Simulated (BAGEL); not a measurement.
**CASPT2(4,4)/def2-SV(P) (density fitting with svp-jkfit) run of Si2H3BrO (SMILES [SiH3]O[Si]Br)**

What is the energy difference between two shapes of Si2H3BrO at CASPT2(4,4)/def2-SV(P) (density fitting with svp-jkfit)? 

The calculation is run with BAGEL 1.2.2.

3 further runs of the same task are left out: 2 that didn't finish, 1 set aside as unsound or not needed.

### 1 The molecule

Si2H3BrO: 7 atoms, total charge 0, spin state singlet. As SMILES, `[SiH3]O[Si]Br`. The coordinates come from a PBE0-D4/def2-TZVP relaxation. This is one conformer, not always the lowest.

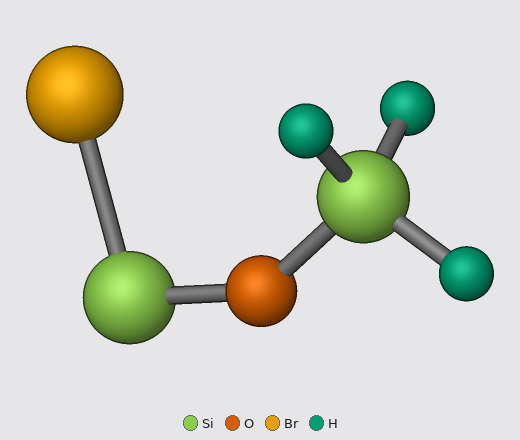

Viewed from a chosen angle; silicon green, oxygen orange, bromine amber, hydrogen teal.

### 2 A single-point energy at CASPT2(4,4)/def2-SV(P) (density fitting with svp-jkfit)

Input file caspt2.json:

```json
{ "bagel" : [

{
  "title" : "molecule",
  "basis" : "def2-sv_p_.json",
  "df_basis" : "svp-jkfit",
  "angstrom" : true,
  "geometry" : [
    { "atom" : "Si", "xyz" : [       0.237200,       0.902100,       0.028100 ] },
    { "atom" : "O", "xyz" : [       0.769300,      -0.619800,       0.436900 ] },
    { "atom" : "Si", "xyz" : [       0.398600,      -2.202700,       0.389600 ] },
    { "atom" : "Br", "xyz" : [      -1.642300,      -2.173200,      -0.654500 ] },
    { "atom" : "H", "xyz" : [       0.043500,       0.982900,      -1.438600 ] },
    { "atom" : "H", "xyz" : [      -1.032900,       1.188800,       0.735200 ] },
    { "atom" : "H", "xyz" : [       1.287800,       1.853900,       0.457600 ] }
  ]
},

{
  "title" : "hf"
},

{
  "title" : "casscf",
  "nstate" : 1,
  "nact" : 4,
  "nclosed" : 35,
  "maxiter" : 200,
  "natocc" : true
},

{
  "title" : "print",
  "file" : "orbitals.molden",
  "orbitals" : true
},

{
  "title" : "smith",
  "method" : "caspt2",
  "ms" : true,
  "xms" : true,
  "sssr" : true,
  "shift" : 0.0,
  "ncore" : 20
}

]}
```

The basis set def2-SV(P) is read from a file made from the Basis Set Exchange's data (not shown).

The run is started by

```
$ BAGEL_NUM_THREADS=1 BAGEL caspt2.json > caspt2.out
```

The log of the run:

```text
* using 1 threads per process

  ===============================================================
  ===============================================================

  *** Geometry ***

  { "atom" : "Si", "xyz" : [      0.448243,      1.704722,      0.053101 ] },
  { "atom" : "O", "xyz" : [      1.453766,     -1.171252,      0.825621 ] },
  { "atom" : "Si", "xyz" : [      0.753245,     -4.162500,      0.736237 ] },
  { "atom" : "Br", "xyz" : [     -3.103497,     -4.106753,     -1.236826 ] },
  { "atom" : "H", "xyz" : [      0.082203,      1.857412,     -2.718560 ] },
  { "atom" : "H", "xyz" : [     -1.951898,      2.246506,      1.389327 ] },
  { "atom" : "H", "xyz" : [      2.433589,      3.503363,      0.864739 ] },

  Number of auxiliary basis functions:      653

  Since a DF basis is specified, we compute 2- and 3-index integrals:
    o Being stored without compression. Storage requirement is 0.040 GB

  Number of basis functions:       88
  Number of electrons      :       74

    * METHOD: MOLECULE                             0.36

  *** RHF ***

  === Nuclear Repulsion ===
   377.3988215345

      * DIIS with orbital gradients will be used.

  === RHF iteration (def2-sv_p_.json) ===
      0      -3226.25639816          0.01557127           0.13
      1      -3226.35031493          0.01216595           0.12
      2      -3226.42724448          0.00105093           0.15
      3      -3226.42881489          0.00043886           0.12
      4      -3226.42898544          0.00010239           0.12
      5      -3226.42900680          0.00003374           0.12
[... 6 lines of this table left out ...]
     12      -3226.42901003          0.00000001           0.13
     13      -3226.42901003          0.00000000           0.13
    * SCF iteration converged.

    * Permanent dipole moment:
           (   -0.439844,    -0.400673,    -0.187837) a.u.

    * METHOD: HF                                   2.12

  ---------------------------
      CASSCF calculation
  ---------------------------

    * nstate   :      1
    * nclosed  :     35
    * nact     :      4
    * nvirt    :     49
  === CASSCF iteration (def2-sv_p_.json) ===

    * Using the second-order algorithm

      0  0     -3226.43380919     6.17e-04      0.03

      1  0     -3226.44803222     7.40e-04      0.57

      2  0     -3226.45648876     2.87e-04      0.57

[... 29 lines of this table left out ...]

     18  0     -3226.45763129     9.15e-09      0.56

    * Second-order optimization converged. *

     guess   0:   closed 11..                 open ....

  === FCI iteration ===

      0  0     -3226.42858484     2.36e-02      0.00
      1  0     -3226.45722722     3.17e-03      0.00
      2  0     -3226.45762279     5.31e-04      0.00
      3  0     -3226.45763109     8.45e-05      0.00
      4  0     -3226.45763129     1.00e-05      0.00
      5  0     -3226.45763129     1.30e-06      0.00
      6  0     -3226.45763129     1.80e-07      0.00
      7  0     -3226.45763129     2.31e-08      0.00
      8  0     -3226.45763129     8.76e-10      0.00
      9  0     -3226.45763129     1.45e-10      0.00
     10  0 *   -3226.45763129     1.22e-11      0.00

     * ci vector, state   0, <S^2> = -0.0000
       22..    -0.9783086084
       2.2.     0.1750018675
       2..2     0.1071248980

    * METHOD: CASSCF                              10.92

    * METHOD: PRINT                                0.01

  === SMITH program ===

    * freezing 20 orbitals

    * Approximate memory requirement for SMITH calulation per MPI process:
      o Storage requirement for T-amplitude, lambda, and residual is 0.01 GB
      o Storage requirement for MO integrals is 0.01 GB
    * Calculating and saving rdm4f

    * Zeroth order energy : state  0       -1.8314887274

    * CASPT2 iteration is performed using redundant basis

      ---- iteration ----

        0    -0.54164983     0.00404622      0.07
        1    -0.54308671     0.00059275      0.07
        2    -0.54312895     0.00011949      0.07
        3    -0.54313070     0.00002371      0.07
        4    -0.54313077     0.00000465      0.08
        5    -0.54313077     0.00000076      0.08

      -------------------

    * CASPT2 energy : state  0    -3227.0007620626
        reference weight              0.8542593567

    * METHOD: SMITH                                0.73

  ===============================================================
```

Wall time 15 s (1 thread of Intel Xeon 6975P-C (Granite Rapids), shared host); peak memory 0.2 GiB.

### 3 The distorted shape at the same level

Input file input.json:

```json
{ "bagel": [

{
  "title": "molecule",
  "basis": "def2-sv_p_.json",
  "df_basis": "svp-jkfit",
  "angstrom": true,
  "geometry": [
    { "atom": "Si", "xyz": [    0.257011,    0.961509,   -0.056743 ] },
    { "atom": "O", "xyz": [    0.754190,   -0.570672,    0.396543 ] },
    { "atom": "Si", "xyz": [    0.328553,   -2.192694,    0.327411 ] },
    { "atom": "Br", "xyz": [   -1.590485,   -2.345205,   -0.608602 ] },
    { "atom": "H", "xyz": [    0.103299,    0.961319,   -1.406206 ] },
    { "atom": "H", "xyz": [   -1.104235,    1.155982,    0.703371 ] },
    { "atom": "H", "xyz": [    1.200371,    1.922307,    0.476837 ] }
  ]
},
{
  "title": "hf"
},
{
  "title": "casscf",
  "nstate": 1,
  "nact": 4,
  "nclosed": 35,
  "maxiter": 200,
  "natocc": true
},
{
  "title": "print",
  "file": "orbitals.molden",
  "orbitals": true
},
{
  "title": "smith",
  "method": "caspt2",
  "ms": true,
  "xms": true,
  "sssr": true,
  "shift": 0.0,
  "ncore": 20
}

]}
```

The basis set def2-SV(P) is read from a file made from the Basis Set Exchange's data (not shown).

The run is started by

```
$ BAGEL_NUM_THREADS=1 BAGEL input.json > input.out
```

The log of the run:

```text
* using 1 threads per process

  ===============================================================
  ===============================================================

  *** Geometry ***

  { "atom" : "Si", "xyz" : [      0.485680,      1.816989,     -0.107229 ] },
  { "atom" : "O", "xyz" : [      1.425213,     -1.078414,      0.749358 ] },
  { "atom" : "Si", "xyz" : [      0.620875,     -4.143591,      0.618717 ] },
  { "atom" : "Br", "xyz" : [     -3.005581,     -4.431795,     -1.150091 ] },
  { "atom" : "H", "xyz" : [      0.195207,      1.816630,     -2.657344 ] },
  { "atom" : "H", "xyz" : [     -2.086702,      2.184489,      1.329179 ] },
  { "atom" : "H", "xyz" : [      2.268372,      3.632634,      0.901091 ] },

  Number of auxiliary basis functions:      653

  Since a DF basis is specified, we compute 2- and 3-index integrals:
    o Being stored without compression. Storage requirement is 0.040 GB

  Number of basis functions:       88
  Number of electrons      :       74

    * METHOD: MOLECULE                             0.32

  *** RHF ***

  === Nuclear Repulsion ===
   380.0897817140

      * DIIS with orbital gradients will be used.

  === RHF iteration (def2-sv_p_.json) ===
      0      -3226.22925504          0.01600091           0.13
      1      -3226.31700100          0.01301385           0.14
      2      -3226.40598177          0.00108183           0.13
      3      -3226.40770793          0.00042518           0.13
      4      -3226.40788025          0.00010814           0.12
      5      -3226.40790671          0.00003526           0.12
[... 6 lines of this table left out ...]
     12      -3226.40791003          0.00000001           0.13
     13      -3226.40791003          0.00000000           0.12
    * SCF iteration converged.

    * Permanent dipole moment:
           (   -0.095348,    -0.492152,     0.249581) a.u.

    * METHOD: HF                                   1.97

  ---------------------------
      CASSCF calculation
  ---------------------------

    * nstate   :      1
    * nclosed  :     35
    * nact     :      4
    * nvirt    :     49
  === CASSCF iteration (def2-sv_p_.json) ===

    * Using the second-order algorithm

      0  0     -3226.41305520     7.39e-04      0.03

      1  0     -3226.42154466     8.07e-04      0.60

      2  0     -3226.42786192     3.60e-04      0.57

[... 41 lines of this table left out ...]

     24  0     -3226.43607068     9.20e-09      0.56

    * Second-order optimization converged. *

     guess   0:   closed 11..                 open ....

  === FCI iteration ===

      0  0     -3226.40747758     2.31e-02      0.00
      1  0     -3226.43577083     2.79e-03      0.00
      2  0     -3226.43606622     3.92e-04      0.00
      3  0     -3226.43607061     5.04e-05      0.00
      4  0     -3226.43607068     4.51e-06      0.00
      5  0     -3226.43607068     4.88e-07      0.00
      6  0     -3226.43607068     4.94e-08      0.00
      7  0     -3226.43607068     6.44e-09      0.00
      8  0     -3226.43607068     1.84e-10      0.00
      9  0 *   -3226.43607068     2.53e-11      0.00

     * ci vector, state   0, <S^2> = -0.0000
       22..     0.9780042132
       2.2.    -0.1805713680
       2..2    -0.1022861591

    * METHOD: CASSCF                              14.15

    * METHOD: PRINT                                0.01

  === SMITH program ===

    * freezing 20 orbitals

    * Approximate memory requirement for SMITH calulation per MPI process:
      o Storage requirement for T-amplitude, lambda, and residual is 0.01 GB
      o Storage requirement for MO integrals is 0.01 GB
    * Calculating and saving rdm4f

    * Zeroth order energy : state  0       -1.8648864704

    * CASPT2 iteration is performed using redundant basis

      ---- iteration ----

        0    -0.54394615     0.00440717      0.07
        1    -0.54557847     0.00065191      0.07
        2    -0.54562679     0.00012811      0.07
        3    -0.54562875     0.00002554      0.07
        4    -0.54562883     0.00000486      0.08
        5    -0.54562883     0.00000087      0.08

      -------------------

    * CASPT2 energy : state  0    -3226.9816995163
        reference weight              0.8534181831

    * METHOD: SMITH                                0.74

  ===============================================================
```

Run time: 18 s. Hardware: 1 thread of Intel Xeon 6975P-C (Granite Rapids), shared host; peak memory 0.2 GiB.

### 4 What came out

Level: CASPT2(4,4)/def2-SV(P) (density fitting with svp-jkfit), 20 core orbitals frozen.

| quantity | value |
| --- | --- |
| first shape: total energy | -3227.00076 Eh |
| distorted shape: total energy | -3226.98170 Eh |
| energy change with the atoms displaced | 0.519 eV |

With the atoms displaced the energy rises by 0.52 eV (50.0 kJ/mol). The first shape isn't relaxed at this level, so the change isn't measured from a minimum.
